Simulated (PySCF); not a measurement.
# C₇H₉N: runs on many settings

Which settings matter for C₇H₉N (`N#C[C@@H]1C[C@H]2C[C@@H]1C2`)?

The runs use PySCF 2.14.0, with density-fitted response routines of our own; the level of theory stands in each step. All values are computed, except where a source is named. Atoms are numbered from 0 throughout.

**1. The molecule as given**

17 atoms, charge 0, multiplicity 1; geometry from: GFN2-xTB.

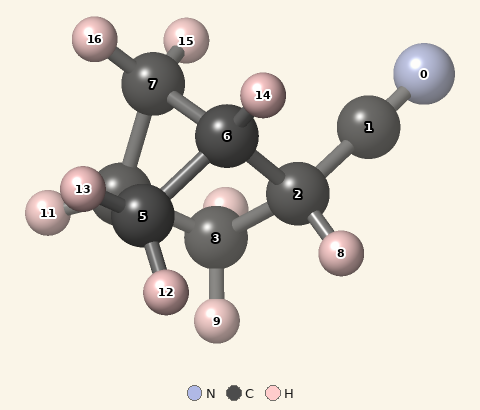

As it starts; nitrogen light blue, carbon dark grey, hydrogen pink, atoms numbered.

**2. NMR shieldings: PBE0/pcSseg-1**

What the job is given:

```
{"job": {"kind": "nmr", "xc": "PBE0", "basis": "pcSseg-1", "pop": true, "scf": {"conv": 1e-07, "aux": "def2-universal-jkfit"}}, "charge": 0, "multiplicity": 1}
N      1.664234     0.558505     2.821600
C      1.336060     0.092622     1.829830
C      0.916563    -0.478436     0.578950
C      1.059883     0.516363    -0.607597
C     -0.405959     0.581740    -1.036702
C     -0.813398    -0.899852    -0.994707
C     -0.605539    -0.708107     0.514584
C     -1.123571     0.724169     0.315340
H      1.477007    -1.404419     0.417583
H      1.710139     0.125944    -1.389744
H      1.442664     1.485669    -0.286838
H     -0.641847     1.219714    -1.883344
H     -0.172753    -1.615653    -1.507336
H     -1.852628    -1.069253    -1.263231
H     -1.029742    -1.383067     1.252948
H     -0.762928     1.487170     1.002935
H     -2.205183     0.778921     0.225819
```

With the program's defaults for keys left out, this is: GIAO PBE0/pcSseg-1 NMR shielding, non-relativistic, gas phase.

Launch:

```bash
OMP_NUM_THREADS=1 python probes_run.py task.json out
```

The driver reads the jobs from task.json and runs them one after another.

Output:

```text
final grid: 137800 points
cycle   1  E = -326.3778015455  dE =  1.347e+00  |g| = 4.645e-01  |ddm| = 3.763e+00
cycle   2  E = -326.2608264452  dE =  1.170e-01  |g| = 8.812e-01  |ddm| = 1.202e+00
cycle   3  E = -326.4293568713  dE = -1.685e-01  |g| = 1.374e-01  |ddm| = 7.838e-01
cycle   4  E = -326.4332932247  dE = -3.936e-03  |g| = 5.148e-02  |ddm| = 1.445e-01
cycle   5  E = -326.4338685836  dE = -5.754e-04  |g| = 9.925e-03  |ddm| = 5.692e-02
cycle   6  E = -326.4338901390  dE = -2.156e-05  |g| = 2.556e-03  |ddm| = 1.224e-02
cycle   7  E = -326.4338916103  dE = -1.471e-06  |g| = 6.048e-04  |ddm| = 2.673e-03
cycle   8  E = -326.4338916920  dE = -8.171e-08  |g| = 1.340e-04  |ddm| = 6.044e-04
converged SCF energy = -326.4338916920

GIAO shielding tensors (ppm)
atom      isotropic    diamagn.    paramagn.     s11        s22        s33       span
  0 N      -29.106     340.354    -369.461   -197.971   -181.388    292.040    490.011
  1 C       58.624     258.380    -199.755    -63.280    -55.812    294.964    358.244
  2 C      158.842     248.927     -90.085    147.109    157.031    172.385     25.275
  3 C      149.112     245.807     -96.695    138.495    147.915    160.924     22.430
  4 C      146.446     247.708    -101.262    129.027    142.785    167.527     38.500
  5 C      146.408     250.492    -104.084    137.374    141.047    160.804     23.429
  6 C      140.894     245.310    -104.415    127.004    135.161    160.519     33.515
  7 C      148.367     249.298    -100.931    136.564    145.474    163.064     26.500
  8 H       29.148      28.732       0.416     24.137     27.387     35.921     11.784
  9 H       29.637      29.514       0.123     25.521     26.750     36.639     11.118
 10 H       29.764      29.665       0.099     25.595     27.681     36.016     10.421
 11 H       29.245      31.080      -1.835     24.229     26.176     37.331     13.101
 12 H       30.886      30.753       0.134     25.725     27.974     38.959     13.234
 13 H       29.936      31.221      -1.285     26.047     27.735     36.025      9.979
 14 H       29.115      30.991      -1.876     24.175     26.787     36.383     12.208
 15 H       30.277      31.034      -0.757     24.970     28.639     37.221     12.251
 16 H       29.940      31.259      -1.318     26.092     27.934     35.795      9.703
```

Wall time 32 s (1 thread of Intel Xeon Platinum 8259CL at 2.50GHz, shared host); peak memory 0.74 GiB.

Shifts follow as δ = σ(reference) − σ, with reference shieldings (ppm) from runs at the same level and on the same kind of geometry: 1H TMS 31.72, 13C TMS 186.9, 15N NH3 267.7. The references are single molecules in the gas phase, so shifts against H2O, NH3, PH3, H3PO4 or CFCl3 are not on the usual liquid scales and can be off by tens of ppm.

```
atoms                           environment  σ (ppm)  δ (ppm)  δ scaled to CDCl3
   C1                        nitrile carbon     58.6    128.3              123.3
   C6                      sp3 CH in a ring    140.9     46.0               43.0
   C5                     sp3 CH2 in a ring    146.4     40.5               37.6
   C4                      sp3 CH in a ring    146.4     40.5               37.6
   C7                     sp3 CH2 in a ring    148.4     38.6               35.7
   C3                     sp3 CH2 in a ring    149.1     37.8               35.0
   C2                 sp3 CH α to a nitrile    158.8     28.1               25.5
  H14       hydrogen on an sp3 CH in a ring    29.11     2.60               2.56
   H8  hydrogen on an sp3 CH α to a nitrile    29.15     2.57               2.53
  H11       hydrogen on an sp3 CH in a ring    29.25     2.47               2.44
   H9      hydrogen on an sp3 CH2 in a ring    29.64     2.08               2.07
  H10      hydrogen on an sp3 CH2 in a ring    29.76     1.95               1.95
  H13      hydrogen on an sp3 CH2 in a ring    29.94     1.78               1.78
  H16      hydrogen on an sp3 CH2 in a ring    29.94     1.78               1.78
  H15      hydrogen on an sp3 CH2 in a ring    30.28     1.44               1.46
  H12      hydrogen on an sp3 CH2 in a ring    30.89     0.83               0.89
   N0                      nitrile nitrogen    -29.1    296.8                  –
```

The scaled column applies a straight-line fit of computed shieldings to shifts measured in CDCl3 (root-mean-square error 0.16 ppm for H, 1.9 ppm for C).

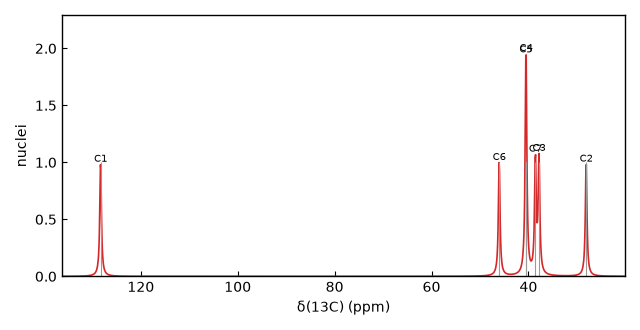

13C lines at the computed shifts, without couplings. Lines are broadened to a width of 0.40 ppm (Lorentzian).

Charges from the same density, by scheme (e):

```
atoms  Mulliken    IAO  Hirshfeld  ESP fit
   N0     -0.25  -0.26      -0.24    -0.47
   C1      0.15   0.14       0.08     0.33
   C2     -0.29  -0.16       0.00    -0.08
   C3     -0.07  -0.26      -0.06    -0.29
   C4     -0.29  -0.10      -0.02     0.20
   C5     -0.09  -0.27      -0.07    -0.45
   C6     -0.22  -0.10      -0.02     0.14
   C7     -0.10  -0.27      -0.07    -0.41
```

IAO charges:

N0 -0.26; C1 0.14; C2 -0.16; C3 -0.26; C4 -0.10; C5 -0.27; C6 -0.10; C7 -0.27; H8 0.17; H9 0.14; H10 0.15; H11 0.14; H12 0.12; H13 0.14; H14 0.14; H15 0.13; H16 0.14

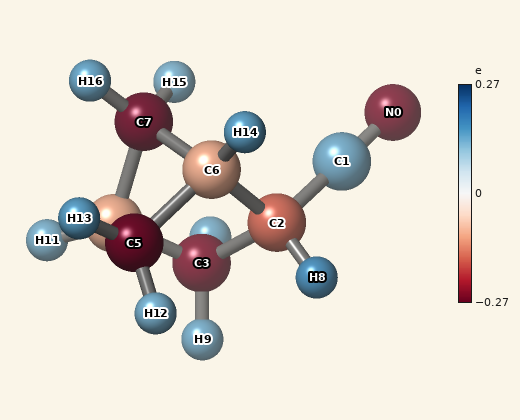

IAO charges, as colours on the atoms.

Mayer bond orders: N0–C1 3.07, C1–C2 0.99, C2–C3 0.95, C3–C4 1.01, C4–C5 0.94, C5–C6 0.95, C6–C7 0.94, C6–C2 0.97, C7–C4 0.93.

Ring of atoms C2, C3, C4, C5, C6: NICS(0) -8.5, NICS(1) -12.5, NICS(1)zz -13.7 ppm (means of both faces; NICS(1) differs between them: -20.3 and -4.6). The ring holds saturated atoms, so no π current runs round it: these values come from its σ bonds, any local π bonds and neighbouring rings, and say nothing of aromaticity.

The two faces differ (NICS(1)zz -21.3 and -6.0 ppm, in the same order).

Ring of atoms C4, C5, C6, C7: NICS(0) -11.5, NICS(1) -8.3, NICS(1)zz -10.4 ppm (means of both faces; NICS(1) differs between them: -4.6 and -12.1). The ring holds saturated atoms, so no π current runs round it: these values come from its σ bonds, any local π bonds and neighbouring rings, and say nothing of aromaticity.

The two faces differ (NICS(1)zz -2.3 and -18.4 ppm, in the same order).

In rings of three or four atoms NICS is ruled by the nearby σ bonds, so it says little on aromaticity.

**3. TDDFT and polarisability: BHandHLYP/def2-SVPD**

Same as in step 2 but for these lines:

```diff
@@ -1,2 +1,2 @@
-{"job": {"kind": "nmr", "xc": "PBE0", "basis": "pcSseg-1", "pop": true, "scf": {"conv": 1e-07, "aux": "def2-universal-jkfit"}}, "charge": 0, "multiplicity": 1}
+{"job": {"kind": "uv", "xc": "BHandHLYP", "basis": "def2-SVPD", "nstates": 25, "ntriplets": 0, "tda": false, "scf": {"guess": "atom"}}, "charge": 0, "multiplicity": 1}
 N      1.664234     0.558505     2.821600
```

With the program's defaults for keys left out, this is: TDDFT BHandHLYP/def2-SVPD, vertical, gas phase, core orbitals frozen in the response.

Output:

```text
final grid: 137800 points
cycle   1  E = -326.1778995222  dE =  3.528e+00  |g| = 9.893e-01  |ddm| = 9.069e+00
cycle   2  E = -326.1589538612  dE =  1.895e-02  |g| = 1.070e+00  |ddm| = 5.182e+00
cycle   3  E = -326.4235058819  dE = -2.646e-01  |g| = 1.775e-01  |ddm| = 2.514e+00
cycle   4  E = -326.4289370498  dE = -5.431e-03  |g| = 9.451e-02  |ddm| = 3.597e-01
cycle   5  E = -326.4308529105  dE = -1.916e-03  |g| = 1.812e-02  |ddm| = 2.973e-01
cycle   6  E = -326.4309352597  dE = -8.235e-05  |g| = 3.490e-03  |ddm| = 6.785e-02
cycle   7  E = -326.4309381570  dE = -2.897e-06  |g| = 8.841e-04  |ddm| = 1.117e-02
cycle   8  E = -326.4309383467  dE = -1.898e-07  |g| = 2.754e-04  |ddm| = 3.004e-03
cycle   9  E = -326.4309383650  dE = -1.826e-08  |g| = 5.102e-05  |ddm| = 8.209e-04
cycle  10  E = -326.4309383656  dE = -6.402e-10  |g| = 1.563e-05  |ddm| = 1.758e-04
converged SCF energy = -326.4309383656

Static polarisability (au): isotropic 75.459, principal 67.692 69.879 88.804

Singlet excitations
state   eV       nm        f      main configurations
  1   7.6491    162.1   0.00026   H->L+4 0.26, H-1->L+4 0.09
  2   8.0192    154.6   0.00193   H-1->L+4 0.16, H->L+5 0.10
  3   8.0385    154.2   0.00665   H->L+4 0.13, H-1->L+5 0.11
  4   8.9519    138.5   0.00538   H->L 0.71
  5   9.0702    136.7   0.02882   H-1->L 0.73
  6   9.2149    134.5   0.02782   H-2->L 0.73, H-3->L 0.10
  7   9.3011    133.3   0.02349   H-3->L 0.52, H-2->L 0.10
  8   9.4637    131.0   0.00662   H->L+1 0.30, H-4->L 0.28, H-1->L+1 0.11
  9   9.5483    129.8   0.01258   H-4->L 0.28, H-1->L+3 0.12, H-1->L+1 0.12
 10   9.5894    129.3   0.00932   H-1->L+1 0.16, H->L+2 0.16, H->L+3 0.11
 11   9.6071    129.1   0.01867   H-6->L+4 0.19, H-2->L+1 0.17, H-4->L+4 0.08
 12   9.6308    128.7   0.01139   H->L+2 0.23, H-1->L+1 0.12
 13   9.6943    127.9   0.00696   H-2->L+1 0.52
 14   9.7192    127.6   0.02228   H-1->L+2 0.43, H-3->L+2 0.19
 15   9.7602    127.0   0.01228   H-6->L+5 0.16, H-4->L+2 0.10, H-6->L+8 0.10
 16   9.8193    126.3   0.02869   H-2->L+2 0.30, H->L+3 0.26
 17   9.9499    124.6   0.00696   H-2->L+2 0.33, H->L+3 0.14, H->L+2 0.12
 18   9.9904    124.1   0.00495   H-3->L+1 0.31, H-4->L+1 0.20
 19  10.0490    123.4   0.02038   H-1->L+4 0.25, H-3->L+4 0.18, H-3->L+3 0.12
 20  10.0960    122.8   0.01068   H-3->L+2 0.30, H-2->L+3 0.25
 21  10.1583    122.1   0.00498   H-2->L+3 0.20, H-4->L+2 0.15, H-4->L+1 0.14
 22  10.1775    121.8   0.02379   H-2->L+4 0.21, H-1->L+3 0.11
 23  10.2127    121.4   0.04654   H-4->L+1 0.24, H-1->L+3 0.13, H-2->L+3 0.13
 24  10.2634    120.8   0.03490   H-3->L+3 0.26, H-4->L+4 0.10
 25  10.3221    120.1   0.00956   H-2->L+4 0.35, H-4->L+3 0.12
```

It took 82 s on 1 thread of Intel Xeon Platinum 8259CL at 2.50GHz, shared host; peak memory 0.98 GiB.

The orbitals next to the gap, with their largest atomic shares:

```
orbital      eV                        atoms
 HOMO−3  -10.73    C4 19 %, C5 17 %, C6 13 %
 HOMO−2  -10.62    C4 25 %, C7 23 %, C5 13 %
 HOMO−1  -10.32     N0 27 %, C1 19 %, C6 9 %
   HOMO  -10.12    N0 31 %, C1 22 %, C2 10 %
   LUMO    0.96    C5 13 %, H8 10 %, H12 9 %
 LUMO+1    1.47   H11 12 %, H8 11 %, C4 11 %
 LUMO+2    1.62  C7 14 %, H14 10 %, H16 10 %
```

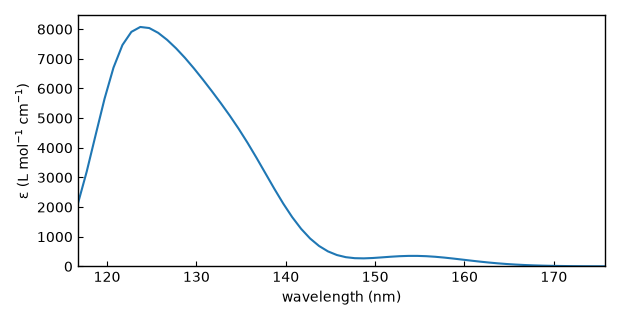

Absorption spectrum: each of the 25 states is a Gaussian band of 0.4 eV half-width at 1/e. Beyond the last state computed it falls off for lack of states.

Ground-state properties from the same run:

```
           property  computed
  dipole moment (D)      4.44
polarisability (Å³)     11.18
 HOMO–LUMO gap (eV)     11.08
      −ε(HOMO) (eV)     10.12
```

**4. TDDFT and polarisability: wB97X/def2-SVP**

Same as in step 3 but for these lines:

```diff
@@ -1,2 +1,2 @@
-{"job": {"kind": "uv", "xc": "BHandHLYP", "basis": "def2-SVPD", "nstates": 25, "ntriplets": 0, "tda": false, "scf": {"guess": "atom"}}, "charge": 0, "multiplicity": 1}
+{"job": {"kind": "uv", "xc": "wB97X", "basis": "def2-SVP", "nstates": 25, "ntriplets": 2, "tda": false, "scf": {"guess": "sap"}}, "charge": 0, "multiplicity": 1}
 N      1.664234     0.558505     2.821600
```

Method: TDDFT wB97X/def2-SVP, vertical, gas phase, core orbitals frozen in the response.

Output:

```text
final grid: 137800 points
cycle   1  E = -246.4751801006  dE =  6.773e+01  |g| = 1.170e+01  |ddm| = 7.009e+01
cycle   2  E = -241.8638360986  dE =  4.611e+00  |g| = 1.352e+01  |ddm| = 1.606e+02
cycle   3  E = -300.8169620828  dE = -5.895e+01  |g| = 6.836e+00  |ddm| = 1.509e+02
cycle   4  E = -309.5892016995  dE = -8.772e+00  |g| = 6.699e+00  |ddm| = 3.839e+01
cycle   5  E = -321.3330694046  dE = -1.174e+01  |g| = 4.108e+00  |ddm| = 2.104e+01
cycle   6  E = -325.3050784922  dE = -3.972e+00  |g| = 2.088e+00  |ddm| = 3.035e+00
cycle   7  E = -326.4654615080  dE = -1.160e+00  |g| = 5.166e-01  |ddm| = 2.200e+00
cycle   8  E = -326.4987955236  dE = -3.333e-02  |g| = 4.334e-01  |ddm| = 8.577e-01
cycle   9  E = -326.5430863096  dE = -4.429e-02  |g| = 1.149e-01  |ddm| = 4.104e-01
cycle  10  E = -326.5458129442  dE = -2.727e-03  |g| = 2.100e-02  |ddm| = 1.718e-01
cycle  11  E = -326.5459579913  dE = -1.450e-04  |g| = 8.013e-03  |ddm| = 5.184e-02
cycle  12  E = -326.5459724487  dE = -1.446e-05  |g| = 2.376e-03  |ddm| = 1.832e-02
cycle  13  E = -326.5459739948  dE = -1.546e-06  |g| = 5.259e-04  |ddm| = 7.260e-03
cycle  14  E = -326.5459741061  dE = -1.113e-07  |g| = 1.508e-04  |ddm| = 2.054e-03
cycle  15  E = -326.5459741159  dE = -9.817e-09  |g| = 5.643e-05  |ddm| = 3.390e-04
cycle  16  E = -326.5459741177  dE = -1.784e-09  |g| = 1.825e-05  |ddm| = 1.547e-04
cycle  17  E = -326.5459741180  dE = -3.023e-10  |g| = 5.526e-06  |ddm| = 5.820e-05
converged SCF energy = -326.5459741180

Static polarisability (au): isotropic 68.383, principal 60.619 63.319 81.212

Singlet excitations
state   eV       nm        f      main configurations
  1   7.9261    156.4   0.00050   H->L 0.32, H-1->L+1 0.21, H->L+2 0.09
  2   8.3076    149.2   0.00336   H-1->L+1 0.29, H->L 0.20, H->L+2 0.09
  3   8.3280    148.9   0.00818   H->L+1 0.33, H-1->L 0.15
  4   9.6040    129.1   0.01111   H-5->L+1 0.28, H-5->L 0.22, H-4->L 0.16
  5   9.7293    127.4   0.01054   H-5->L+1 0.27, H-5->L+2 0.14, H-4->L+1 0.13
  6  10.0280    123.6   0.02042   H-1->L 0.37, H-2->L 0.18, H->L 0.11
  7  10.1247    122.5   0.08294   H-2->L 0.50, H-1->L 0.16, H-3->L 0.14
  8  10.2026    121.5   0.00900   H->L+2 0.21, H->L 0.20
  9  10.3245    120.1   0.03866   H-3->L 0.32, H-4->L 0.13, H-2->L 0.11
 10  10.3891    119.3   0.01516   H-2->L+1 0.22, H-1->L+1 0.15, H-3->L+1 0.12
 11  10.4907    118.2   0.00860   H-2->L+1 0.37, H-3->L+1 0.14, H-1->L+1 0.13
 12  10.6015    116.9   0.04865   H-1->L+2 0.18, H-3->L+2 0.15, H-4->L+1 0.09
 13  10.6756    116.1   0.08254   H-4->L 0.25, H->L+1 0.08
 14  10.7213    115.6   0.00673   H-3->L+1 0.32, H-1->L+2 0.14, H-5->L+1 0.11
 15  10.7704    115.1   0.04482   H-4->L+1 0.14, H-2->L+2 0.12, H->L+3 0.12
 16  10.8470    114.3   0.00510   H-2->L+2 0.41, H->L+3 0.10, H-2->L+1 0.09
 17  10.9565    113.2   0.19671   H-3->L+2 0.16, H-6->L 0.13, H->L+1 0.10
 18  10.9939    112.8   0.02729   H-4->L+2 0.32, H-3->L+2 0.13, H-1->L+3 0.10
 19  11.0236    112.5   0.01835   H-1->L+3 0.47
 20  11.0621    112.1   0.03393   H->L+3 0.30, H-6->L 0.20
 21  11.1349    111.3   0.03255   H-7->L 0.25, H-6->L 0.18, H->L+3 0.14
 22  11.2079    110.6   0.00915   H-2->L+3 0.49
 23  11.3012    109.7   0.03033   H-6->L+1 0.12, H->L+5 0.09
 24  11.4069    108.7   0.03180   H-3->L+3 0.21, H-6->L+1 0.16, H-7->L+1 0.11
 25  11.4739    108.1   0.00501   H-1->L+4 0.17, H-4->L+3 0.12

Triplet excitations (Tamm-Dancoff, eV): 6.6297 7.2876
```

Wall time 67 s (1 thread of Intel Xeon Platinum 8259CL at 2.50GHz, shared host); peak memory 0.83 GiB.

In short: HOMO -11.24 eV, LUMO 3.24 eV; lowest singlet 7.93 eV.

[end of part 1 of 3]
